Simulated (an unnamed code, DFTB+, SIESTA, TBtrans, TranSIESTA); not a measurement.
**Transport through diisocyanobenzene between two C chains (relaxed at zero bias, lead layers held)**

Which level of theory is enough for the transmission of diisocyanobenzene between two C chains (relaxed at zero bias, lead layers held)? The current runs along the third cell vector; the first and last atoms are layers of the leads.

Method: PBE, numerical atomic orbitals (DZP), PseudoDojo norm-conserving files converted to PSML; other levels are named step by step, in the first sound run; inputs show where later runs differ, in SIESTA 5.4.2, the unnamed code, TranSIESTA 5.4.2, TBtrans 5.4.2 and DFTB+ 25.1 with libNEGF.

### Step 1. The starting structure

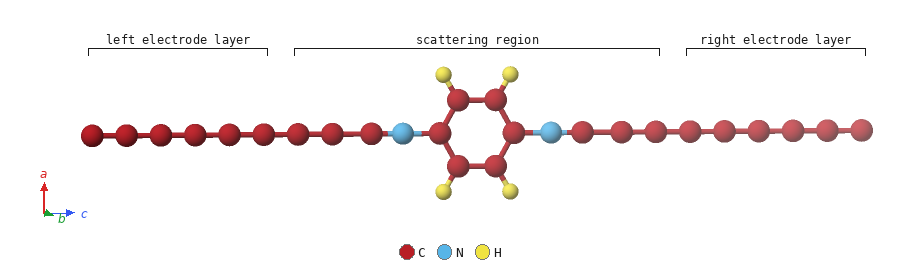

Start, viewed from the side, with the c axis across the page; carbon red, nitrogen blue, hydrogen yellow.

The cell holds 30 atoms: 24 C, 2 N and 4 H. Cell: a = 10.816 Å, b = 9.000 Å, c = 29.996 Å, α = 90.0°, β = 90.0°, γ = 90.0°. Regions: left electrode layer, 6 atoms (6 C); scattering region, 18 atoms (12 C, 2 N and 4 H); right electrode layer, 6 atoms (6 C). Vacuum lies along a and b. The structure's axis is c.

### Step 2. Relaxation with the leads held

Contact distances set the coupling to the leads, so they are relaxed before any transport step; the lead layers are held so that they stay copies of the electrode cell.

The input, RELAX.fdf:

```
SystemLabel RELAX
NumberOfAtoms 30
NumberOfSpecies 3
%block ChemicalSpeciesLabel
  1 6 C
  2 7 N
  3 1 H
%endblock ChemicalSpeciesLabel
LatticeConstant 1.0 Ang
%block LatticeVectors
  10.816016 0.000000 0.000000
  0.000000 9.000000 0.000000
  0.000000 0.000000 29.995723
%endblock LatticeVectors
AtomicCoordinatesFormat Ang
%block AtomicCoordinatesAndAtomicSpecies
  5.408008 4.500000 0.640000 1
  5.408008 4.500000 1.920000 1
  5.408008 4.500000 3.200000 1
  5.408008 4.500000 4.480000 1
  5.408008 4.500000 5.760000 1
  5.408008 4.500000 7.040000 1
  5.408008 4.500000 8.320000 1
  5.408008 4.500000 9.600000 1
  5.408008 4.499999 11.060000 1
  5.408008 4.499999 12.231783 2
  5.408009 4.500000 13.620056 1
  3.250004 4.499994 13.751431 3
  7.566016 4.500007 13.751431 3
  6.627685 4.500000 14.300323 1
  4.188334 4.500000 14.300325 1
  6.627686 4.499995 15.695400 1
  4.188334 4.500001 15.695402 1
  7.566014 4.499995 16.244295 3
  3.250006 4.500005 16.244298 3
  5.408011 4.499996 16.375668 1
  5.408012 4.499998 17.763941 2
  5.408010 4.499999 18.935723 1
  5.408008 4.500000 20.395723 1
  5.408008 4.500000 21.675723 1
  5.408008 4.500000 22.955723 1
  5.408008 4.500000 24.235723 1
  5.408008 4.500000 25.515723 1
  5.408008 4.500000 26.795723 1
  5.408008 4.500000 28.075723 1
  5.408008 4.500000 29.355723 1
%endblock AtomicCoordinatesAndAtomicSpecies
XC.Functional GGA
XC.Authors PBE
PAO.BasisSize DZP
PAO.EnergyShift 0.01 Ry
PAO.SplitNorm 0.15
Mesh.Cutoff 300 Ry
ElectronicTemperature 800 K
Spin non-polarized
MaxSCFIterations 100
SCF.MustConverge false
SCF.DM.Tolerance 0.0002
SCF.H.Tolerance 0.002 eV
SCF.Mixer.Method Pulay
SCF.Mixer.Weight 0.1
SCF.Mixer.History 10
WriteMullikenPop 1
%block kgrid.MonkhorstPack
  1 0 0 0.0
  0 1 0 0.0
  0 0 4 0.0
%endblock kgrid.MonkhorstPack
MD.TypeOfRun Broyden
MD.Steps 40
MD.MaxForceTol 0.05 eV/Ang
MD.MaxDispl 0.15 Ang
Geometry.Must.Converge false
WriteForces true
WriteMDXmol true
%block Geometry.Constraints
  atom [1 -- 6]
  atom [25 -- 30]
%endblock Geometry.Constraints
```

The run is started by

```sh
$ OMP_NUM_THREADS=1 mpirun -n 2 siesta RELAX.fdf > relax.out
```

Log:

```text
[set-up: chosen lines alone; mixer, timer, moment and ruler lines and repeats of a warning are left out throughout]
                           *  WELCOME TO SIESTA  *
reinit: Reading from file RELAX.fdf
reinit: System Label: RELAX
%block PAO.Basis                 # Define Basis set
# WARNING: This information might be incomplete!
C                     2                    # Species label, number of l-shells
 n=2   0   2                         # n, l, Nzeta
   4.484      3.048
   1.000      1.000
 n=2   1   2 P   1                   # n, l, Nzeta, Polarization, NzetaPol
   5.436      3.692
   1.000      1.000
N                     2                    # Species label, number of l-shells
 n=2   0   2                         # n, l, Nzeta
   3.944      2.617
   1.000      1.000
 n=2   1   2 P   1                   # n, l, Nzeta, Polarization, NzetaPol
   4.781      3.167
   1.000      1.000
H                     1                    # Species label, number of l-shells
 n=1   0   2 P   1                   # n, l, Nzeta, Polarization, NzetaPol
   5.233      3.529
   1.000      1.000
%endblock PAO.Basis
siesta: System type = chain
initatomlists: Number of atoms, orbitals, and projectors:     30   358   228
redata: Spin configuration                          = none
redata: Mesh Cutoff                                 =   300.0000 Ry
redata: Max. number of SCF Iter                     =      100
Total number of electrons:   110.000000
siesta: k-grid: Number of k-points = 3
  [ 1 -- 6 ]
  [ 25 -- 30 ]
                        Begin Broyden opt. move =      0
Attempting to read DM from file... Failed...
InitMesh: MESH = 120 x 96 x 320 = 3686400
InitMesh: Mesh cutoff (required, used) =   300.000   314.456 Ry
[...]
iscf     Eharris(eV)        E_KS(eV)     FreeEng(eV)     dDmax    Ef(eV) dHmax(eV)
   scf:    1    -4520.739225    -4515.746418    -4515.923328  1.934799 -5.793937 11.517489
   scf:    2    -4528.519618    -4524.961766    -4525.123931  0.058357 -5.400765  5.380895
   scf:    3    -4527.725017    -4526.509957    -4526.663417  0.028991 -5.148036  3.616801
   scf:    4    -4528.436232    -4527.661642    -4527.808179  0.043531 -4.705741  1.916384
   scf:    5    -4528.270479    -4528.066701    -4528.212317  0.047600 -4.188724  0.756758
   scf:    6    -4528.123925    -4528.115760    -4528.263481  0.010738 -4.134423  0.321308
   scf:    7    -4528.128771    -4528.126951    -4528.273637  0.002866 -4.124617  0.186592
   scf:    8    -4528.130920    -4528.129285    -4528.276315  0.001393 -4.121535  0.110291
   scf:    9    -4528.129485    -4528.129742    -4528.276745  0.001973 -4.127386  0.090161
   scf:   10    -4528.129621    -4528.130023    -4528.277455  0.001018 -4.129819  0.023695
   scf:   11    -4528.130236    -4528.130143    -4528.277522  0.000689 -4.130877  0.004387
   scf:   12    -4528.130108    -4528.130129    -4528.277531  0.000618 -4.132713  0.007848
[... 84 or more further cycles, with the geometry moves between them ...]
   scf:    5    -4529.689669    -4529.689641    -4529.839796  0.000128 -4.377553  0.002138
   scf:    6    -4529.689645    -4529.689643    -4529.839797  0.000029 -4.377543  0.001557
SCF Convergence by DM+H criterion
max |DM_out - DM_in|         :     0.0000288733
max |H_out - H_in|      (eV) :     0.0015573563
SCF cycle converged after 6 iterations
[...]
siesta: E_KS(eV) =            -4529.6896
[...]
Max    0.059378    constrained
[...]
Begin Broyden opt. move =     10
[...]
InitMesh: MESH = 120 x 96 x 320 = 3686400
InitMesh: Mesh cutoff (required, used) =   300.000   314.456 Ry
[...]
iscf     Eharris(eV)        E_KS(eV)     FreeEng(eV)     dDmax    Ef(eV) dHmax(eV)
   scf:    1    -4529.686979    -4529.689496    -4529.839622  0.001026 -4.380905  0.047095
   scf:    2    -4529.651254    -4529.677366    -4529.827346  0.002572 -4.377707  0.381283
   scf:    3    -4529.690704    -4529.689713    -4529.839827  0.002322 -4.380495  0.006800
   scf:    4    -4529.689729    -4529.689724    -4529.839837  0.000048 -4.380328  0.003136
   scf:    5    -4529.689729    -4529.689726    -4529.839838  0.000028 -4.380196  0.001017
SCF Convergence by DM+H criterion
max |DM_out - DM_in|         :     0.0000276250
max |H_out - H_in|      (eV) :     0.0010172757
SCF cycle converged after 5 iterations
[...]
siesta: E_KS(eV) =            -4529.6897
[...]
Max    0.075656    constrained
[...]
Begin Broyden opt. move =     11
[...]
InitMesh: MESH = 120 x 96 x 320 = 3686400
InitMesh: Mesh cutoff (required, used) =   300.000   314.456 Ry
[...]
iscf     Eharris(eV)        E_KS(eV)     FreeEng(eV)     dDmax    Ef(eV) dHmax(eV)
   scf:    1    -4529.693093    -4529.689544    -4529.839602  0.000921 -4.376880  0.060443
   scf:    2    -4529.663229    -4529.681374    -4529.831747  0.002832 -4.383864  0.308087
   scf:    3    -4529.691509    -4529.689858    -4529.839985  0.002352 -4.378316  0.006158
   scf:    4    -4529.689850    -4529.689854    -4529.839989  0.000042 -4.378490  0.003813
   scf:    5    -4529.689842    -4529.689849    -4529.839990  0.000045 -4.378673  0.001483
SCF Convergence by DM+H criterion
max |DM_out - DM_in|         :     0.0000449718
max |H_out - H_in|      (eV) :     0.0014827719
SCF cycle converged after 5 iterations
[...]
siesta: E_KS(eV) =            -4529.6898
[...]
Max    0.020855    constrained
[...]
outcoor: Relaxed atomic coordinates (Ang):
[...]
siesta: Final energy (eV):
siesta:  Band Struct. =   -1443.096020
siesta:       Kinetic =    3073.838496
siesta:       Hartree =    7209.775926
siesta:         Edftu =       0.000000
siesta:       Eso     =       0.000000
siesta:    Ext. field =       0.000000
siesta:         Exch. =   -1446.747862
siesta:         Corr. =    -130.005334
siesta:     Bulk bias =       0.000000
siesta:   Exch.-corr. =   -1576.753196
siesta:  Ion-electron =  -17209.285453
siesta:       Ion-ion =    3972.734379
siesta:       Ekinion =       0.000000
siesta: D3 dispersion =       0.000000
siesta:         Total =   -4529.689849
siesta:         Fermi =      -4.378673
siesta: Atomic forces (eV/Ang):
siesta:      1   -0.000000    0.000000    0.041972
siesta:      2    0.000000   -0.000000   -0.055766
siesta:      3   -0.000000   -0.000000    0.088145
siesta:      4    0.000000    0.000000   -0.151392
siesta:      5   -0.000000    0.000000    0.266805
siesta:      6   -0.000000   -0.000000    2.270373
siesta:      7   -0.000000   -0.000000    0.000518
siesta:      8    0.000000   -0.000000   -0.000402
siesta:      9    0.000001    0.000001   -0.010979
siesta:     10    0.000001    0.000001   -0.000411
siesta:     11    0.000001   -0.000001   -0.009763
siesta:     12    0.000983    0.000006    0.020855
siesta:     13   -0.000985   -0.000008    0.020851
siesta:     14   -0.009907   -0.000000    0.002236
siesta:     15    0.009906   -0.000001    0.002236
siesta:     16   -0.009846    0.000006   -0.002526
siesta:     17    0.009846   -0.000002   -0.002526
siesta:     18   -0.000981    0.000003   -0.020837
siesta:     19    0.000952   -0.000006   -0.020851
siesta:     20    0.000001    0.000003    0.008991
siesta:     21   -0.000002    0.000001    0.008453
siesta:     22   -0.000001   -0.000000    0.000117
siesta:     23    0.000001   -0.000001    0.005302
siesta:     24    0.000000   -0.000000   -0.000840
siesta:     25   -0.000000    0.000000   -2.271295
siesta:     26   -0.000000    0.000000   -0.265906
siesta:     27   -0.000000   -0.000000    0.150871
siesta:     28    0.000000   -0.000000   -0.087807
siesta:     29   -0.000000    0.000000    0.055535
siesta:     30   -0.000000    0.000000   -0.041961
siesta: ----------------------------------------
siesta:    Tot   -0.000030    0.000001   -0.000002
[...]
WARNING: BASIS_ENTHALPY and BASIS_HARRIS_ENTHALPY files are deprecated. They will be removed in future releases.
[...]
Mulliken Atomic Populations:
Atom #   charge [q] valence [e]  Species
     1    -0.003154    4.003154  C
     2    -0.007518    4.007518  C
     3    -0.001832    4.001832  C
     4    -0.016054    4.016054  C
     5    -0.006637    4.006637  C
     6    -0.037414    4.037414  C
     7    -0.029253    4.029253  C
     8    -0.082346    4.082346  C
     9    -0.231124    4.231124  C
    10     0.569137    4.430863  N
    11    -0.126005    4.126005  C
    12    -0.217335    1.217335  H
    13    -0.217334    1.217334  H
    14     0.203442    3.796558  C
    15     0.203443    3.796557  C
    16     0.203443    3.796557  C
    17     0.203442    3.796558  C
    18    -0.217335    1.217335  H
    19    -0.217335    1.217335  H
    20    -0.126015    4.126015  C
    21     0.569055    4.430945  N
    22    -0.231075    4.231075  C
    23    -0.082350    4.082350  C
    24    -0.029256    4.029256  C
    25    -0.037406    4.037406  C
    26    -0.006635    4.006635  C
    27    -0.016050    4.016050  C
    28    -0.001830    4.001830  C
    29    -0.007516    4.007516  C
    30    -0.003154    4.003154  C
--------------------
 Total    -0.000000
[...]
Job completed
Job completed
```

Wall time 5.3 min (2 MPI ranks of Intel Xeon 6975P-C (Granite Rapids), shared host); peak memory 0.93 GiB.

Relaxation path:

```
step  energy less that of the first step (eV)
   1                                   0.0000
   2                                   6.8590
   3                                  -0.8502
   4                                  -1.2899
   5                                  -1.2920
   6                                  -1.5422
   7                                  -1.5430
   8                                  -1.5563
   9                                  -1.5584
  10                                  -1.5594
  11                                  -1.5595
```

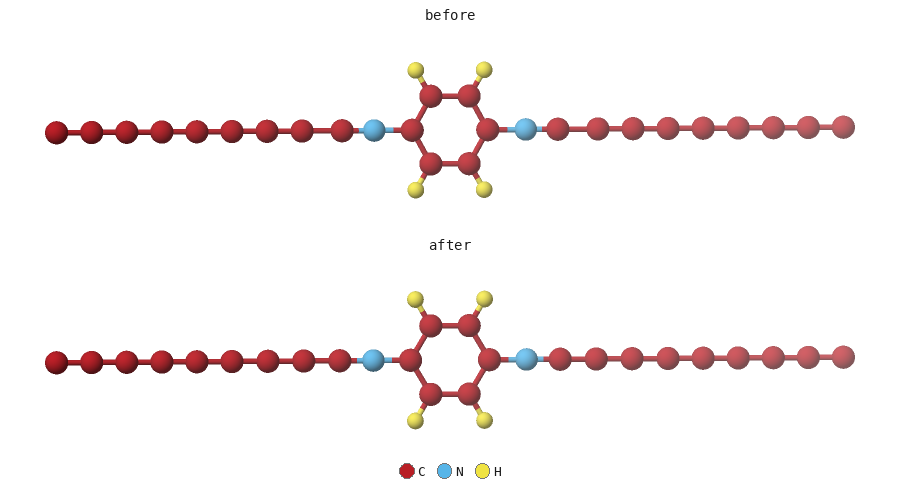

Before and after, at one scale.

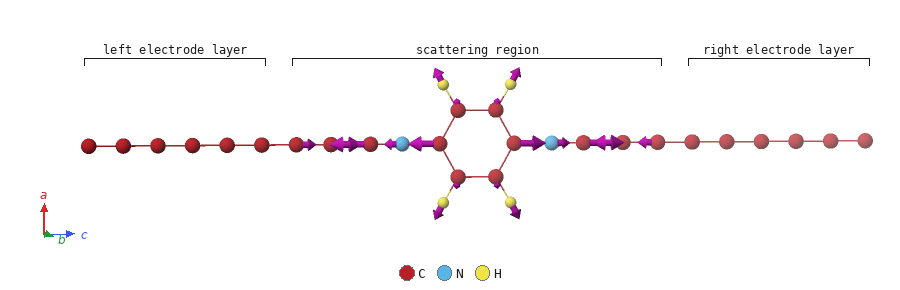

Displacements in the relaxation, exaggerated; the longest in the cell stands for 0.08 Å.

The atoms that moved most (Å):

```
atom      dx     dy      dz  length
 C22   0.000  0.000   0.084   0.084
  C9   0.000  0.000  -0.084   0.084
 C20   0.000  0.000   0.062   0.062
 C11   0.000  0.000  -0.062   0.062
 C23   0.000  0.000  -0.060   0.060
  C8   0.000  0.000   0.060   0.060
 H13   0.031  0.000  -0.016   0.034
 H12  -0.031  0.000  -0.016   0.034
```

This step gave:

| Quantity | Value |
| --- | --- |
| free energy | -4529.8400 eV |
| Fermi energy | -4.379 eV |
| orbitals | 358 |
| largest force component on a free atom | 0.02085 eV/Å |
| geometry steps | 12 |

The path lists 11 of the run's 12 geometries; the energy of the last one is missing from the table. From the first geometry to the last the energy changes by -1.56 eV.

(Part 1 of 6 ends here.)

[Logs are printed without paths, hosts, clocks, repeated set-up lines and the standing remarks that a program may print on its own settings, such as how far it seeks lower states.]

[Hosts, paths, dates, database ids (printed as entryN), source tags and the programs' standing remarks are cut or masked in the printed files.]

[The hand estimate by Mott's formula is printed only where it lies within 25 % of the full integral.]
